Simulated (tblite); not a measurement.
Geometry relaxation, with input and output: C$_{4}$H$_{8}$Si (part 1 of 4)

System: C$_{4}$H$_{8}$Si, SMILES C#CC[SiH2]C.
Method: GFN2-xTB geometry optimisation, gas phase (tblite 0.8.0).

It belongs to a series of runs on one base structure; here: terminal C group replaced by H.

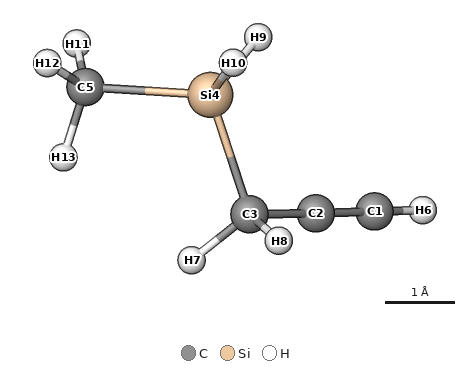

*The starting structure (ball-and-stick view, seen at a tilt; atoms are numbered from 1 in the order of the input).*

Bond lengths as drawn: C–C 1.24 to 1.45 Å, C–H 1.06 to 1.12 Å, C–Si 1.86 Å and H–Si 1.47 to 1.48 Å.

Results in brief:

| quantity | value |
| --- | --- |
| outcome | converged |
| total energy | −388.7502 eV |
| hardware | 1 CPU thread, shared host |
| wall time | 0.71 s |
| peak memory | 0.18 GiB |

Input file:
```
{"job": {"kind": "relax", "xc": "GFN2-xTB", "basis": "xTB"}, "charge": 0, "multiplicity": 1}
C      2.738400     0.984000     0.700200
C      1.846800     0.494900    -0.002100
C      0.818600    -0.129900    -0.813000
Si    -0.513900    -0.789900     0.306600
C     -2.104800     0.105400    -0.054700
H      3.482100     1.434700     1.297900
H      0.426900     0.651200    -1.519900
H      1.205700    -0.977500    -1.402000
H     -0.105400    -0.421200     1.679100
H     -0.661300    -2.251200     0.215100
H     -2.349500     0.723800     0.819400
H     -2.902500    -0.610200    -0.342700
H     -1.885400     0.786500    -0.901500
```

The first line tells a small driver script what to run in tblite; the rest is the geometry in Å.

Command:
```bash
OMP_NUM_THREADS=1 python <driver script> task.json out
```

Log:
```
step      E/eV     max force
  0    -388.34073    3.686
  1    -388.14586   10.461
  2    -388.51685    0.627
  3    -388.54421    0.459
  4    -388.60049    0.347
  5    -388.60982    0.260
  6    -388.62096    0.204
  7    -388.62530    0.215
  8    -388.63109    0.203
  9    -388.63392    0.144
 10    -388.63617    0.114
 11    -388.63794    0.108
 12    -388.63957    0.111
 13    -388.64064    0.076
 14    -388.64149    0.084
 15    -388.64265    0.107
 16    -388.64444    0.161
 17    -388.64647    0.159
 18    -388.64799    0.087
 19    -388.64891    0.079
 20    -388.64969    0.076
 21    -388.65068    0.109
 22    -388.65174    0.094
 23    -388.65253    0.057
 24    -388.65305    0.065
 25    -388.65353    0.068
 26    -388.65406    0.075
 27    -388.65454    0.066
 28    -388.65482    0.043
 29    -388.65496    0.036
 30    -388.65507    0.037
 31    -388.65521    0.045
 32    -388.65535    0.048
 33    -388.65546    0.037
 34    -388.65552    0.022
 35    -388.65556    0.021
 36    -388.65560    0.024
 37    -388.65567    0.039
 38    -388.65576    0.042
 39    -388.65584    0.030
 40    -388.65589    0.024
 41    -388.65594    0.024
 42    -388.65601    0.033
 43    -388.65611    0.040
 44    -388.65620    0.028
 45    -388.65629    0.028
 46    -388.65639    0.035
 47    -388.65654    0.045
 48    -388.65671    0.053
 49    -388.65686    0.035
 50    -388.65696    0.031
 51    -388.65706    0.031
 52    -388.65720    0.049
 53    -388.65739    0.060
 54    -388.65760    0.048
 55    -388.65777    0.034
 56    -388.65789    0.031
 57    -388.65801    0.030
 58    -388.65818    0.037
 59    -388.65845    0.040
 60    -388.65888    0.065
 61    -388.65960    0.091
 62    -388.66085    0.108
 63    -388.66270    0.148
 64    -388.66395    0.127
 65    -388.65093    0.735
 66    -388.66702    0.107
 67    -388.66848    0.077
 68    -388.66236    0.678
 69    -388.67256    0.052
 70    -388.67512    0.070
 71    -388.66313    0.751
 72    -388.67815    0.057
 73    -388.68021    0.075
 74    -388.66806    0.740
 75    -388.68298    0.064
 76    -388.68476    0.082
 77    -388.67262    0.727
 78    -388.68744    0.077
 79    -388.68908    0.090
 80    -388.67950    0.670
 81    -388.69194    0.078
 82    -388.69353    0.086
 83    -388.69109    0.479
 84    -388.69667    0.077
 85    -388.69793    0.086
 86    -388.69933    0.244
 87    -388.70076    0.079
 88    -388.70146    0.052
 89    -388.70246    0.052
 90    -388.70275    0.036
 91    -388.70301    0.039
 92    -388.70322    0.039
 93    -388.70336    0.035
 94    -388.70348    0.031
 95    -388.70359    0.027
 96    -388.70369    0.022
 97    -388.70377    0.030
 98    -388.70397    0.057
 99    -388.70414    0.043
100    -388.70423    0.032
101    -388.70428    0.024
102    -388.70433    0.023
103    -388.70445    0.041
104    -388.70451    0.075
105    -388.70457    0.056
106    -388.70462    0.026
107    -388.70467    0.020
108    -388.70471    0.029
109    -388.70476    0.029
110    -388.70481    0.017
111    -388.70486    0.017
112    -388.70490    0.029
113    -388.70495    0.029
114    -388.70504    0.048
115    -388.70520    0.043
116    -388.70546    0.043
117    -388.70568    0.040
118    -388.70586    0.040
119    -388.70603    0.038
120    -388.70646    0.057
121    -388.70771    0.119
122    -388.70904    0.264
123    -388.71216    0.259
124    -388.71664    0.161
125    -388.71875    0.317
126    -388.72293    0.203
127    -388.72516    0.088
128    -388.72609    0.344
129    -388.72882    0.243
130    -388.73108    0.169
131    -388.73563    0.268
132    -388.73611    0.254
133    -388.73899    0.112
134    -388.73909    0.308
135    -388.74139    0.118
136    -388.74273    0.073
137    -388.74435    0.136
138    -388.74485    0.366
139    -388.74570    0.084
140    -388.74670    0.111
141    -388.74811    0.107
142    -388.74926    0.102
143    -388.74940    0.119
144    -388.74973    0.041
145    -388.74987    0.020
146    -388.75000    0.018
147    -388.75007    0.025
148    -388.75010    0.035
149    -388.75014    0.019
150    -388.75018    0.016
151    -388.75020    0.012
152    -388.75021    0.009
```

Trajectory as extended XYZ (Å, eV, eV/Å), 61 of the 153 frames kept, from step=0 to step=152:
```
13
Properties=species:S:1:pos:R:3:forces:R:3 step=0 energy=-388.34073
C     2.7384    0.9840    0.7002   -2.6670  -1.4250  -2.1080
C     1.8468    0.4949   -0.0021    2.8910   1.2300   1.7750
C     0.8186   -0.1299   -0.8130    0.6550   0.7750  -0.9280
Si   -0.5139   -0.7899    0.3066   -0.1050  -0.7570   1.4160
C    -2.1048    0.1054   -0.0547   -0.4060   0.3930  -0.6340
H     3.4821    1.4347    1.2979   -0.2240  -0.1160  -0.1680
H     0.4269    0.6512   -1.5199    0.3460  -0.6980   0.4300
H     1.2057   -0.9775   -1.4020    0.2430   0.5280   0.0700
H    -0.1054   -0.4212    1.6791   -0.0550  -0.2180  -0.0470
H    -0.6613   -2.2512    0.2151    0.0550   0.0640  -0.0620
H    -2.3495    0.7238    0.8194   -0.4150  -0.3670  -0.5360
H    -2.9025   -0.6102   -0.3427    0.3250   0.8880   0.3640
H    -1.8854    0.7865   -0.9015   -0.6430  -0.2970   0.4290
13
Properties=species:S:1:pos:R:3:forces:R:3 step=3 energy=-388.54421
C     2.7242    0.9785    0.6888   -0.2620  -0.1100  -0.2350
C     1.8696    0.4949   -0.0043    0.4260   0.0060  -0.1320
C     0.8390   -0.1129   -0.8221    0.0620  -0.0780   0.2260
Si   -0.5139   -0.8048    0.3396    0.1140   0.0040   0.1580
C    -2.1087    0.1127   -0.0661    0.2120  -0.0350   0.0190
H     3.4674    1.4262    1.2869   -0.1540  -0.0910  -0.1070
H     0.4364    0.6352   -1.5112    0.1120  -0.1040   0.0260
H     1.2167   -0.9599   -1.4013    0.3140   0.2950  -0.0470
H    -0.1059   -0.4280    1.6835    0.0410  -0.1230   0.3230
H    -0.6597   -2.2526    0.2130    0.0320  -0.1090  -0.0400
H    -2.3657    0.7132    0.8024   -0.4000  -0.0810  -0.2090
H    -2.8977   -0.5840   -0.3327   -0.1310   0.3350   0.1090
H    -1.9063    0.7820   -0.8942   -0.3660   0.0930  -0.0920
13
Properties=species:S:1:pos:R:3:forces:R:3 step=5 energy=-388.60982
C     2.7162    0.9781    0.6800    0.1670   0.1000   0.1050
C     1.8956    0.4848   -0.0323   -0.0670  -0.0840  -0.1730
C     0.8491   -0.1165   -0.8062   -0.1230  -0.1510  -0.1650
Si   -0.5026   -0.8087    0.3624    0.0450   0.0090  -0.0180
C    -2.0930    0.1129   -0.0680   -0.1380   0.0730  -0.0350
H     3.4510    1.4164    1.2750    0.1980   0.1110   0.1270
H     0.4488    0.6216   -1.5056   -0.0240   0.0100   0.0630
H     1.2498   -0.9297   -1.4061    0.2040  -0.0750  -0.0940
H    -0.1022   -0.4420    1.7157    0.0130  -0.1250   0.2130
H    -0.6559   -2.2621    0.2089    0.0450   0.0420  -0.0020
H    -2.4069    0.7045    0.7803   -0.1410   0.1260   0.0920
H    -2.9093   -0.5486   -0.3207   -0.1110  -0.1050  -0.0340
H    -1.9449    0.7896   -0.9012   -0.0670   0.0690  -0.0790
13
Properties=species:S:1:pos:R:3:forces:R:3 step=8 energy=-388.63109
C     2.7223    0.9830    0.6781   -0.0030  -0.0260  -0.0700
C     1.9115    0.4804   -0.0475    0.0730   0.0600   0.1390
C     0.8539   -0.1327   -0.8156    0.1870   0.0490   0.0620
Si   -0.5006   -0.8038    0.3724   -0.0780   0.1180  -0.0200
C    -2.1074    0.1225   -0.0692   -0.0490  -0.0030   0.0480
H     3.4633    1.4228    1.2798   -0.0430  -0.0260  -0.0850
H     0.4474    0.6180   -1.4982   -0.0140  -0.0570   0.0040
H     1.2857   -0.9301   -1.4216   -0.0190  -0.0330  -0.0240
H    -0.1012   -0.4669    1.7489   -0.0560  -0.1210  -0.0720
H    -0.6484   -2.2592    0.2073    0.0180   0.0780   0.0070
H    -2.4384    0.7157    0.7789   -0.0230   0.0330  -0.0430
H    -2.9238   -0.5481   -0.3205    0.0440  -0.0360  -0.0060
H    -1.9686    0.7989   -0.9104   -0.0380  -0.0350   0.0610
13
Properties=species:S:1:pos:R:3:forces:R:3 step=10 energy=-388.63617
C     2.7285    0.9851    0.6764    0.0400   0.0020  -0.0220
C     1.9163    0.4815   -0.0446   -0.0090  -0.0190   0.0060
C     0.8660   -0.1352   -0.8168   -0.0300   0.0050   0.0660
Si   -0.5053   -0.7944    0.3726    0.0430   0.0390  -0.0760
C    -2.1172    0.1258   -0.0668    0.0430  -0.0240   0.0230
H     3.4668    1.4245    1.2772    0.0240   0.0180  -0.0240
H     0.4454    0.6139   -1.4956    0.0680  -0.0770   0.0120
H     1.2947   -0.9348   -1.4280   -0.0540   0.0540   0.0660
H    -0.1049   -0.4828    1.7536   -0.0560  -0.0730  -0.0680
H    -0.6448   -2.2519    0.2075   -0.0030   0.0870  -0.0080
H    -2.4481    0.7229    0.7779   -0.0490   0.0090  -0.0330
H    -2.9253   -0.5535   -0.3217    0.0310  -0.0030   0.0220
H    -1.9765    0.7994   -0.9093   -0.0480  -0.0190   0.0350
13
Properties=species:S:1:pos:R:3:forces:R:3 step=13 energy=-388.64064
C     2.7383    0.9868    0.6717    0.0510   0.0170   0.0080
C     1.9210    0.4807   -0.0405   -0.0060  -0.0190  -0.0160
C     0.8726   -0.1368   -0.8105   -0.0570   0.0080  -0.0040
Si   -0.5053   -0.7835    0.3657   -0.0050  -0.0410   0.0160
C    -2.1214    0.1267   -0.0626   -0.0030   0.0200  -0.0210
H     3.4736    1.4286    1.2722    0.0620   0.0360   0.0020
H     0.4516    0.6037   -1.4935    0.0450   0.0460  -0.0410
H     1.2967   -0.9337   -1.4249   -0.0070  -0.0240   0.0710
H    -0.1146   -0.5044    1.7505   -0.0170  -0.0010   0.0230
H    -0.6426   -2.2365    0.2055   -0.0250  -0.0180  -0.0520
H    -2.4623    0.7293    0.7735   -0.0250  -0.0230   0.0190
H    -2.9228   -0.5588   -0.3194    0.0090  -0.0250   0.0350
H    -1.9891    0.7984   -0.9055   -0.0220   0.0230  -0.0400
13
Properties=species:S:1:pos:R:3:forces:R:3 step=15 energy=-388.64265
C     2.7456    0.9880    0.6688   -0.0030  -0.0100  -0.0280
C     1.9242    0.4795   -0.0391    0.0450   0.0410   0.0600
C     0.8706   -0.1365   -0.8071    0.0810   0.0600   0.0000
Si   -0.5054   -0.7818    0.3637   -0.0790   0.0090   0.0500
C    -2.1228    0.1286   -0.0623   -0.0360   0.0190  -0.0130
H     3.4818    1.4335    1.2696    0.0020  -0.0090  -0.0550
H     0.4591    0.6026   -1.4961    0.0150   0.0650  -0.0390
H     1.2965   -0.9345   -1.4165    0.0010  -0.0670   0.0390
H    -0.1208   -0.5145    1.7510   -0.0030   0.0150   0.0480
H    -0.6439   -2.2311    0.1998   -0.0310  -0.0790  -0.0650
H    -2.4713    0.7297    0.7727    0.0130  -0.0300   0.0110
H    -2.9207   -0.5629   -0.3150    0.0080  -0.0220   0.0170
H    -1.9973    0.7998   -0.9072   -0.0130   0.0070  -0.0260
13
Properties=species:S:1:pos:R:3:forces:R:3 step=18 energy=-388.64799
C     2.7716    0.9930    0.6591   -0.0420  -0.0080  -0.0270
C     1.9351    0.4805   -0.0287    0.0120   0.0690   0.0350
C     0.8753   -0.1274   -0.7974    0.0830   0.0090   0.0250
Si   -0.5155   -0.7746    0.3625   -0.0050   0.0430  -0.0020
C    -2.1332    0.1360   -0.0633   -0.0320  -0.0410   0.0120
H     3.5088    1.4472    1.2532   -0.0090  -0.0390  -0.0670
H     0.4856    0.6077   -1.5076    0.0230  -0.0110   0.0550
H     1.2951   -0.9471   -1.3840    0.0080  -0.0130   0.0120
H    -0.1405   -0.5425    1.7592   -0.0010   0.0300   0.0320
H    -0.6534   -2.2249    0.1717   -0.0300  -0.0150  -0.0570
H    -2.4951    0.7279    0.7725    0.0560   0.0040  -0.0050
H    -2.9140   -0.5794   -0.3004   -0.0460   0.0120  -0.0490
H    -2.0240    0.8041   -0.9147   -0.0180  -0.0410   0.0340
13
Properties=species:S:1:pos:R:3:forces:R:3 step=20 energy=-388.64969
C     2.7775    0.9948    0.6564    0.0180   0.0310   0.0240
C     1.9367    0.4844   -0.0248   -0.0420   0.0000  -0.0440
C     0.8811   -0.1245   -0.7935   -0.0560  -0.0480   0.0180
Si   -0.5185   -0.7706    0.3622    0.0450  -0.0260  -0.0060
C    -2.1381    0.1352   -0.0631    0.0020  -0.0430   0.0050
H     3.5159    1.4485    1.2448    0.0590   0.0070  -0.0030
H     0.4940    0.6088   -1.5072    0.0230  -0.0220   0.0500
H     1.2950   -0.9518   -1.3743    0.0290   0.0190   0.0140
H    -0.1458   -0.5473    1.7630   -0.0110   0.0260  -0.0070
H    -0.6581   -2.2240    0.1604   -0.0180   0.0610  -0.0390
H    -2.4970    0.7277    0.7728    0.0280   0.0090   0.0090
H    -2.9154   -0.5834   -0.2999   -0.0640   0.0140  -0.0370
H    -2.0316    0.8025   -0.9146   -0.0140  -0.0270   0.0150
13
Properties=species:S:1:pos:R:3:forces:R:3 step=23 energy=-388.65253
C     2.7888    1.0012    0.6517    0.0220   0.0230   0.0180
C     1.9392    0.4930   -0.0200    0.0210  -0.0380   0.0130
C     0.8857   -0.1249   -0.7824   -0.0330  -0.0090   0.0090
Si   -0.5204   -0.7669    0.3623   -0.0360  -0.0370   0.0120
C    -2.1473    0.1283   -0.0618    0.0020   0.0030  -0.0110
H     3.5384    1.4523    1.2275    0.0510   0.0240   0.0090
H     0.5122    0.6081   -1.5007   -0.0520  -0.0160  -0.0150
H     1.3005   -0.9579   -1.3538    0.0430   0.0220  -0.0010
H    -0.1579   -0.5534    1.7691   -0.0120   0.0120  -0.0440
H    -0.6696   -2.2140    0.1324    0.0010   0.0290  -0.0100
H    -2.4980    0.7270    0.7736   -0.0090  -0.0300   0.0060
H    -2.9271   -0.5881   -0.3024   -0.0230   0.0220   0.0330
H    -2.0487    0.7958   -0.9131    0.0250  -0.0050  -0.0190
13
Properties=species:S:1:pos:R:3:forces:R:3 step=25 energy=-388.65353
C     2.7949    1.0051    0.6504   -0.0080  -0.0030  -0.0110
C     1.9426    0.4935   -0.0171    0.0390  -0.0040   0.0560
C     0.8856   -0.1257   -0.7773    0.0550   0.0280   0.0140
Si   -0.5235   -0.7674    0.3629   -0.0370   0.0230  -0.0210
C    -2.1508    0.1264   -0.0620   -0.0170   0.0150  -0.0060
H     3.5508    1.4557    1.2213   -0.0010  -0.0040  -0.0260
H     0.5160    0.6061   -1.4994   -0.0550  -0.0240  -0.0020
H     1.3059   -0.9583   -1.3457    0.0180   0.0170  -0.0010
H    -0.1639   -0.5565    1.7689   -0.0050   0.0110  -0.0150
H    -0.6738   -2.2081    0.1209   -0.0040  -0.0480  -0.0080
H    -2.5008    0.7248    0.7740   -0.0050  -0.0200   0.0020
H    -2.9328   -0.5885   -0.3003   -0.0100   0.0130   0.0310
H    -2.0546    0.7933   -0.9142    0.0310  -0.0050  -0.0130
13
Properties=species:S:1:pos:R:3:forces:R:3 step=28 energy=-388.65482
C     2.8030    1.0109    0.6498    0.0080  -0.0060  -0.0080
C     1.9479    0.4931   -0.0088   -0.0200   0.0210   0.0070
C     0.8899   -0.1246   -0.7696    0.0110   0.0010   0.0050
Si   -0.5298   -0.7672    0.3601    0.0270  -0.0120  -0.0300
C    -2.1569    0.1248   -0.0631   -0.0020   0.0060   0.0020
H     3.5669    1.4596    1.2112   -0.0040  -0.0010  -0.0110
H     0.5133    0.6004   -1.4962    0.0030  -0.0060   0.0270
H     1.3152   -0.9562   -1.3366   -0.0010   0.0090   0.0040
H    -0.1717   -0.5567    1.7659   -0.0080   0.0010   0.0000
H    -0.6797   -2.2063    0.1061   -0.0030  -0.0430   0.0050
H    -2.5030    0.7207    0.7756   -0.0060   0.0270  -0.0010
H    -2.9429   -0.5872   -0.2953   -0.0040  -0.0030   0.0020
H    -2.0567    0.7891   -0.9167   -0.0020   0.0070  -0.0020
```

Hardware: one thread of Arm Neoverse V1. The machine was shared with other jobs.
